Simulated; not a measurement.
# Into the barrier: FeCo/LiF/Pt

The density of states of FeCo/LiF/Pt, layer by layer along the current (PBE). Dotted lines bound the barrier, the dashed one is the Fermi level; the scale's end colour stands for higher values too. The parts are FeCo B2 (001), LiF rock salt (001) and Pt fcc (001). To fit on one net, parts of the stack are strained in the plane by up to 1.8 %. Spin–orbit coupling is left out. The stack stands between vacuum, so its outermost layers are free surfaces.

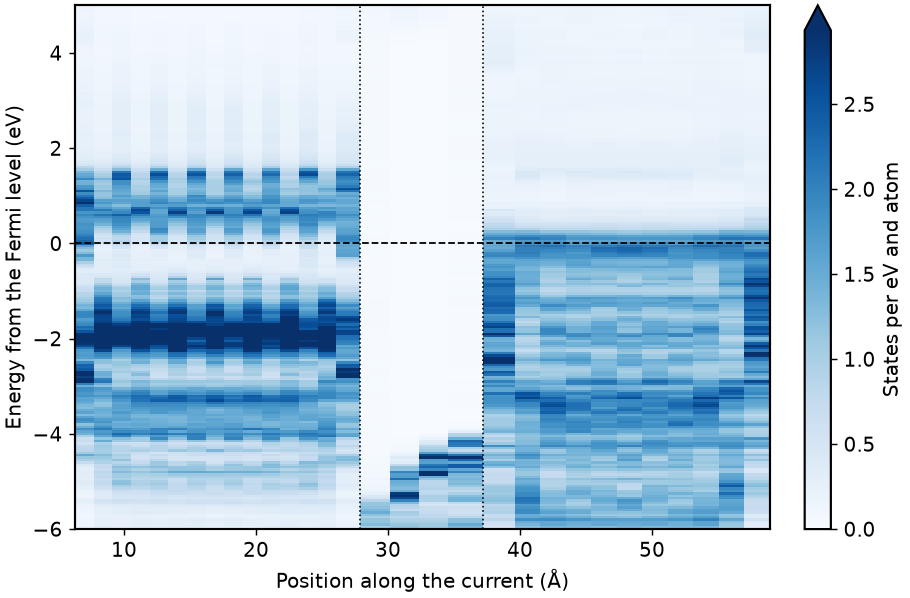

Within 0.15 eV of the Fermi level the layers inside the left electrode have 0.31 to 0.43 (Co) and about 0.77 (Fe) states per eV and atom and those inside the right one about 2.0; the barrier's first layer has 0.028 (F/Li), its last one 0.020 (F/Li), and those between them 0.00050 to 0.00073. States of a metal reach a little way into an insulator beside it; here few of them are left in the middle. In its middle layer next to nothing lies between −4.0 and 4.5 eV, so holes face a barrier of roughly 4.0 eV and electrons one of 4.5 eV. PBE makes the gap too small as a rule, and with it the barriers.

Unless a measurement is named, the values are calculated.

Run time: 18 min on 4 threads of Arm Neoverse V1, shared host (SCF, transmission and DOS, PBE, spin-polarised, Li4Fe8Co7Pt11F4, 34 atoms, k-mesh 10×10×1, cutoff 420 eV).
